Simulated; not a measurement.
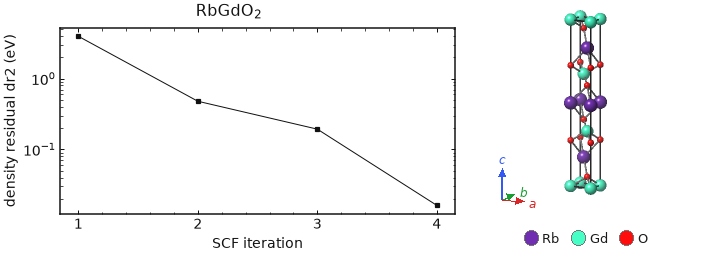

Beside the plot: the structure in its conventional cell.

The plot shows the SCF iterations of a calculation: density residual dr2.

RbGdO₂ (R-3m, 4 atoms in the cell); the program, DFT LDA+U, scalar-relativistic, plane waves, PAW; cutoff 420 eV, 8×8×8 k-mesh, Gaussian smearing of 0.05 eV, non-collinear spins, U = 5 eV on Gd f.

Did the calculation converge?

It was still iterating, at step 4, when the time limit ended it. The residual is still falling at the last step (down to 0.016).

What is the residual at the start and at the end?

It starts near 4 and ends near 0.016 eV.

Run time: the LDA+U single point behind this was stopped at its time limit after 95 s of wall time on 4 threads of Arm Neoverse V1. Shared host; development build.
